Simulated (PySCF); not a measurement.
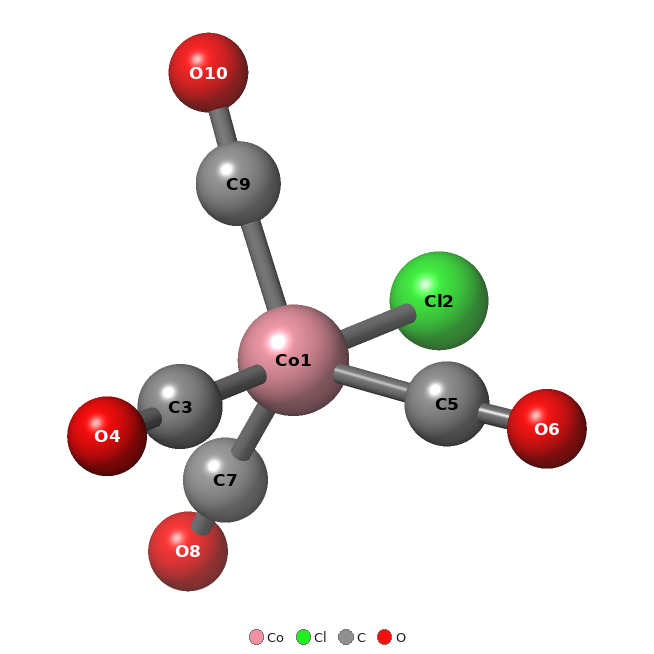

The species is neutral and a spin singlet. The geometry was computed by an optimisation with PBE0-D3(BJ)/def2-SVP. No frequency run is at hand to confirm it as a minimum. Properties computed with delta-SCF UKS SCAN, pcX-2 on the ionised atom (unc-x2c-TZVPall on a metal), pcseg-1 elsewhere, spin-free X2C (PySCF 2.14.0).

Give the core-electron binding energies (to vacuum; p and d levels without spin–orbit splitting) of Co1 2p, Cl2 1s, Cl2 2p, C3 1s, O4 1s.

```
atom  level  binding energy (eV)
 Co1     2p                792.0
 Cl2     1s               2827.3
 Cl2     2p                205.2
  C3     1s                294.8
  O4     1s                540.9
```

The PySCF run behind this (10 atoms in its input) took 50 s of wall time on one thread of Intel Xeon 6975P-C, with a peak memory of 0.82 GiB. The host was shared, so the time is rough.
